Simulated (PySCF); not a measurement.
**Run report: C$_{5}$H$_{15}$BN$_{2}$Si, NMR shielding calculation**

System: C$_{5}$H$_{15}$BN$_{2}$Si.
Method: GIAO PBE0/pcSseg-1 NMR shielding, non-relativistic, gas phase (PySCF 2.14.0).

The geometry comes from this level: GFN2-xTB. It belongs to a series of runs on one base structure; here: H on B replaced by cPent. Figures and captions count atoms from 1; the log counts them from 0 in places.

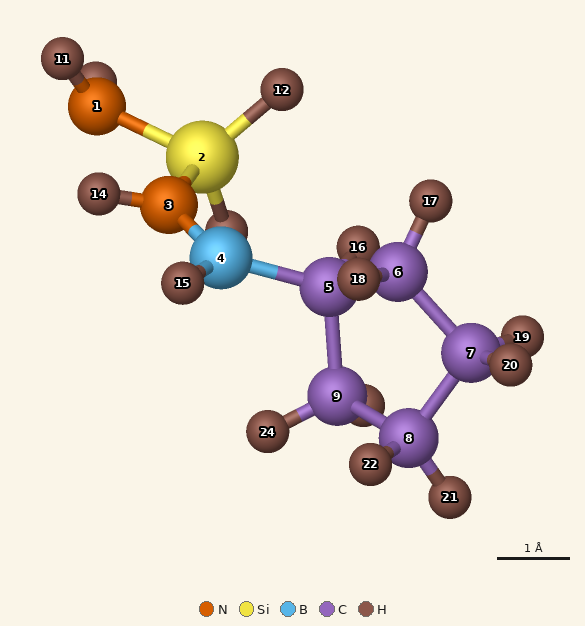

Figure 1. The structure as given in the input (ball-and-stick view, seen at a tilt; atoms are numbered from 1 in the order of the input).

**The input**
```
{"job": {"kind": "nmr", "xc": "PBE0", "basis": "pcSseg-1"}, "charge": 0, "multiplicity": 1}
N      4.421211    -0.035937    -0.388867
Si     2.774011    -0.530290    -0.538902
N      1.922135     0.665071     0.401537
B      0.559691     0.842147     0.634114
C     -0.513150    -0.113558    -0.043038
C     -1.626241    -0.601171     0.904212
C     -2.865040    -0.711354     0.020924
C     -2.758020     0.536716    -0.847331
C     -1.265736     0.627102    -1.184772
H      5.099348    -0.494509    -0.973862
H      4.809510     0.088101     0.533259
H      2.465375    -1.861885     0.005947
H      2.467267    -0.436553    -1.966121
H      2.536264     1.358318     0.804790
H      0.209195     1.738499     1.312066
H     -0.031294    -0.993518    -0.478652
H     -1.364744    -1.544342     1.383465
H     -1.804590     0.137743     1.687703
H     -2.804878    -1.605731    -0.601854
H     -3.791527    -0.749354     0.593794
H     -3.380500     0.487584    -1.740908
H     -3.062993     1.408372    -0.265830
H     -1.061866     0.142355    -2.140414
H     -0.945162     1.665960    -1.270238
```

The first line tells a small driver script what to run in PySCF; the rest is the geometry in Å.

Run on 1 CPU thread, shared host.

Launch command:
```bash
OMP_NUM_THREADS=1 python <driver script> task.json out
```

**Log**
```
coarse grid: 19568 points
cycle   1  E = -622.7722309119  dE =  9.351e-01  |g| = 6.389e-01  |ddm| = 4.265e+00
cycle   2  E = -622.7215110525  dE =  5.072e-02  |g| = 8.083e-01  |ddm| = 1.248e+00
cycle   3  E = -622.8704245626  dE = -1.489e-01  |g| = 6.190e-02  |ddm| = 7.379e-01
cycle   4  E = -622.8711740882  dE = -7.495e-04  |g| = 2.613e-02  |ddm| = 7.469e-02
cycle   5  E = -622.8713272350  dE = -1.531e-04  |g| = 9.533e-03  |ddm| = 2.897e-02
cycle   6  E = -622.8713464015  dE = -1.917e-05  |g| = 2.409e-03  |ddm| = 9.466e-03
cycle   7  E = -622.8713477493  dE = -1.348e-06  |g| = 4.278e-04  |ddm| = 2.231e-03
final grid: 181744 points
cycle   8  E = -622.9181818567  dE = -5.103e-05  |g| = 1.068e-02  |ddm| = 3.491e-02
cycle   9  E = -622.9181635277  dE =  1.833e-05  |g| = 1.410e-02  |ddm| = 2.085e-02
cycle  10  E = -622.9182090299  dE = -4.550e-05  |g| = 7.121e-04  |ddm| = 1.141e-02
cycle  11  E = -622.9182091344  dE = -1.045e-07  |g| = 3.052e-04  |ddm| = 8.223e-04
cycle  12  E = -622.9182091545  dE = -2.012e-08  |g| = 8.657e-05  |ddm| = 3.016e-04
cycle  13  E = -622.9182091561  dE = -1.590e-09  |g| = 2.283e-05  |ddm| = 9.128e-05
cycle  14  E = -622.9182091562  dE = -1.196e-10  |g| = 5.326e-06  |ddm| = 2.360e-05
```

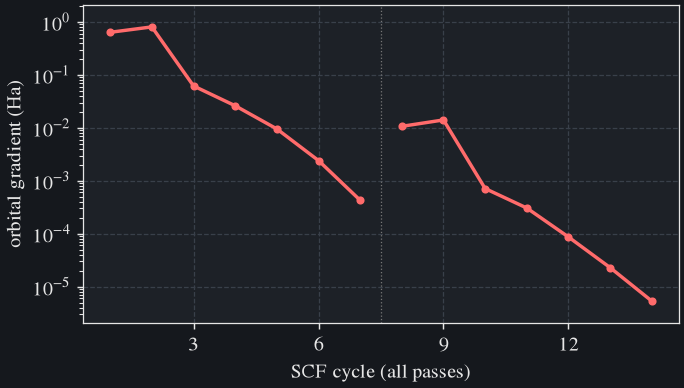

Figure 2. Convergence of the self-consistent field: orbital gradient against the SCF cycle. The dotted line marks the change from a coarse to the final integration grid. The first 7 cycles use a coarse grid, the final grid takes over at cycle 8, and the field converges after 14 cycles in all.

```
converged SCF energy = -622.9182091562

GIAO shielding tensors (ppm)
atom      isotropic    diamagn.    paramagn.     s11        s22        s33       span
  0 N      256.796     313.776     -56.980    218.383    260.598    291.406     73.023
  1 Si     384.283     880.000    -495.717    363.473    368.174    421.203     57.730
  2 N      147.850     323.376    -175.526     49.671    191.055    202.824    153.153
  3 B       53.396     195.674    -142.278      9.914     43.951    106.322     96.409
  4 C      154.203     251.602     -97.399    129.718    164.254    168.637     38.920
  5 C      152.441     246.025     -93.584    127.640    161.045    168.637     40.997
  6 C      153.983     250.176     -96.193    130.763    162.985    168.200     37.437
  7 C      155.585     249.532     -93.946    129.175    165.041    172.541     43.366
  8 C      159.416     248.163     -88.747    125.797    170.411    182.042     56.245
  9 H       31.609      26.756       4.853     24.166     26.893     43.769     19.603
 10 H       31.616      29.150       2.466     24.271     28.676     41.901     17.631
 11 H       26.096      31.676      -5.580     21.804     26.292     30.193      8.388
 12 H       26.563      31.338      -4.775     22.582     26.432     30.674      8.092
 13 H       27.840      32.125      -4.284     21.743     27.618     34.160     12.416
 14 H       26.640      32.793      -6.153     25.101     25.599     29.221      4.121
 15 H       30.480      37.316      -6.835     26.722     27.682     37.037     10.315
 16 H       29.901      31.594      -1.693     24.851     28.288     36.563     11.712
 17 H       30.302      32.110      -1.808     25.248     28.777     36.882     11.633
 18 H       30.395      31.060      -0.665     26.219     27.715     37.251     11.032
 19 H       29.892      29.151       0.741     25.120     26.932     37.625     12.505
 20 H       29.854      29.141       0.713     24.957     27.236     37.368     12.411
 21 H       30.335      30.653      -0.318     25.465     28.044     37.496     12.031
 22 H       30.005      32.648      -2.643     23.868     29.215     36.932     13.064
 23 H       30.195      32.326      -2.130     24.864     29.726     35.995     11.131
```

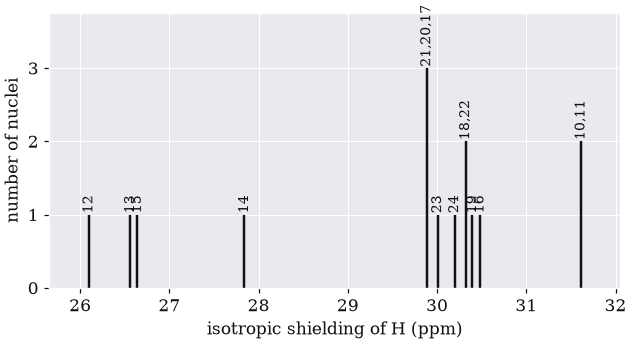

Figure 3. Isotropic shieldings of the hydrogen nuclei in this fixed geometry, labelled by atom number; shielding grows to the right, so chemical shift grows to the left. The least shielded is H12 (26.1 ppm), the most shielded H11 (31.6 ppm).

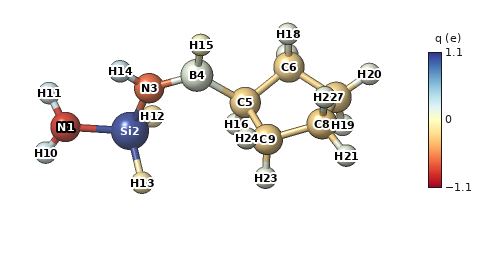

Figure 4. IAO charges, as the colour of each atom (ball-and-stick view, seen at a tilt; atoms are numbered from 1 in the order of the input). By element: N −0.84 to −0.65, Si +1.03, B +0.13, C −0.26 to −0.25 and H −0.18 to +0.27 e.

**Results in brief**

```json
{"quantity": "outcome", "value": "converged"}
{"quantity": "total energy", "value": "−622.918209 hartree"}
{"quantity": "HOMO", "value": "−7.55 eV"}
{"quantity": "LUMO", "value": "0.46 eV"}
{"quantity": "dipole moment", "value": "2.26 D"}
{"quantity": "isotropic shielding, N", "value": "147.8 to 256.8 ppm"}
{"quantity": "isotropic shielding, Si", "value": "384.3 ppm"}
{"quantity": "isotropic shielding, B", "value": "53.4 ppm"}
{"quantity": "isotropic shielding, C", "value": "152.4 to 159.4 ppm"}
{"quantity": "isotropic shielding, H", "value": "26.1 to 31.6 ppm"}
{"quantity": "wall time", "value": "60 s"}
{"quantity": "peak memory", "value": "1.1 GiB"}
```

Hardware used: one thread of Arm Neoverse V1. The machine was shared with other jobs.
